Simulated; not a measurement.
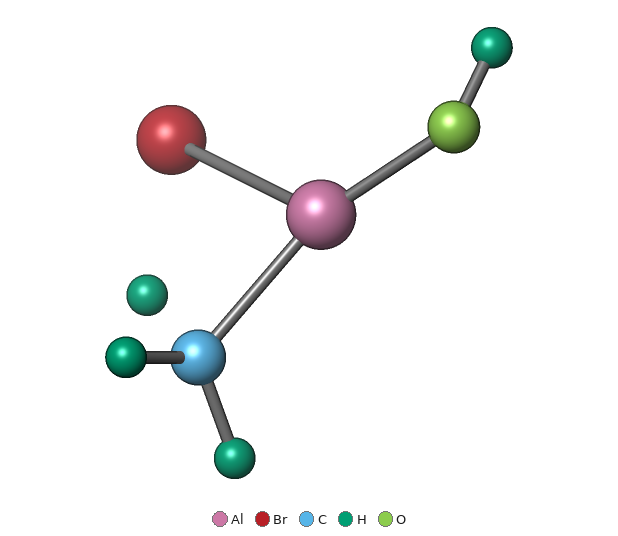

The structure as it stands in the input.

Input:

```yaml
crystal:
  periodic: [false, false, false]
  atoms:
    - {symbol: Al, position_ang: [-0.464651, 0.480851, 0.074893]}
    - {symbol: Br, position_ang: [2.203666, 0.808501, 0.904004]}
    - {symbol: C, position_ang: [0.123743, -1.232059, -0.477887]}
    - {symbol: H, position_ang: [1.324519, -0.762832, 0.032653]}
    - {symbol: O, position_ang: [-1.615228, 1.684734, 0.278440]}
    - {symbol: H, position_ang: [-0.244807, -2.105958, 0.076896]}
    - {symbol: H, position_ang: [0.189979, -1.429019, -1.556843]}
    - {symbol: H, position_ang: [-1.517221, 2.555782, 0.667844]}
basis:
  gaussian: {orbitals: def2-SVP}
hamiltonian: {xc: pbe0, dispersion: d4}
saddle:
  f_tol: 0.04
  max_steps: 70
  order_check: false
  mode_guess:
    - [-0.9485, -0.1165, -0.2947]
    - [0.5090, -0.6691, -0.1409]
    - [-0.8660, -0.3384, -0.3682]
    - [1.3055, 1.1239, 0.8038]
    - [0.0000, 0.0000, 0.0000]
    - [0.0000, 0.0000, 0.0000]
    - [0.0000, 0.0000, 0.0000]
    - [0.0000, 0.0000, 0.0000]
```

What the program printed (its end):

```
mean field -79763.55612030 eV, -2931.2566217408 hartree, gradient 1.3e-6 eV, S^2 0.000000; 0 other end points of the search recorded, 0 dependent functions left out
the calculation of the forces begins
reference -79763.55615912 eV, -2931.2566231676 hartree; 33, 33 occupied and 65, 65 virtual orbitals, 1010 factors
these checks for a lower state are left out or cut short: stability, starts, cluster_reference, orbital_swaps, neighbouring_geometries, increment
1010 factors; integrals over basis functions are off by at most 5.3e-4 eV
mean field -79763.55776125 eV, -2931.2566820446 hartree, gradient 1.0e-6 eV, S^2 0.000000; 0 other end points of the search recorded, 0 dependent functions left out
the calculation of the forces begins
reference -79763.55780007 eV, -2931.2566834711 hartree; 33, 33 occupied and 65, 65 virtual orbitals, 1010 factors
saddle step  70: F+E_penalty+E_count = -79763.63319044 eV  max|allowed force component| = 4.964e-2 eV/Å  curvature = +0.0023 eV/Å²  mode residual = 9.56e-2 eV/Å²  Δτ_max = 0.0503 Å  (1 rotations, 4 force calls, 70 SCF iters)  cluster: 3 rotations left out, max|force component along them| = 2.139e-7 eV/Å
Error: the saddle search did not converge after 70 steps: max|allowed force component| = 4.96e-2 eV/Å (threshold 4.0e-2). At the last step the curvature along the mode is +0.002 eV/Å² (extrapolated from the last rotation, not read by a force call), not resolved as negative, so the search is still climbing. That curvature's residual is 9.56e-2 eV/Å². Where the curvature misses the negative of `saddle.curvature_tol` by less than that, a larger `saddle.rotation.max_rotations` or a tighter `saddle.rotation.residual_tol` may find a negative one. To go on, start nearer the saddle, give a better `saddle.mode_guess`, or set a larger `saddle.max_steps` (a set value also replaces the default of 250 for a search that goes on from a second negative curvature), or search again from the last step's geometry and mode. From 60 of its steps before the last this search moved with no negative curvature along its mode to follow. A search started from a geometry of this one does not count those moves and, where it converges, warns only of its own. Where this run's directory can be resumed (`checkpoint.write`), a resume goes on for up to `saddle.max_steps` more
F+E_penalty+E_count at the last step = -79763.63319044 eV
to start another search from the last step: its geometry and its mode (saddle.mode_guess, Cartesian):
  atoms:
    - { symbol: Al, position_ang: [-2.28636310, -0.00502789, -0.59875074] }
    - { symbol: Br, position_ang: [5.98741854, 0.95524467, 1.94631171] }
    - { symbol: C, position_ang: [-1.26240352, -1.46825567, -0.93576905] }
    - { symbol: H, position_ang: [4.61425468, 0.89948337, 1.57984140] }
    - { symbol: O, position_ang: [-2.56591021, 1.56334377, -0.02060149] }
    - { symbol: H, position_ang: [-1.50876540, -2.37611577, -0.36463317] }
    - { symbol: H, position_ang: [-1.07338273, -1.69450796, -1.99607188] }
    - { symbol: H, position_ang: [-1.90484827, 2.12583549, 0.38967322] }
  mode_guess:
    - [-0.21275137, -0.03465033, -0.06938723]
    - [0.54709699, 0.04455874, 0.16024457]
    - [-0.23459432, -0.04959408, -0.08135226]
    - [0.51515581, 0.26949954, 0.24638903]
    - [-0.11246176, -0.02437793, -0.03938115]
    - [-0.23527339, -0.04999724, -0.08242571]
    - [-0.23521563, -0.04915916, -0.08150087]
    - [-0.03195634, -0.10627954, -0.05258637]
```

The run did not converge.

Time and hardware: the run behind this (8 atoms in its input) lasted 6.3 min of wall time on 4 threads (processor not recorded). The program was a development build.
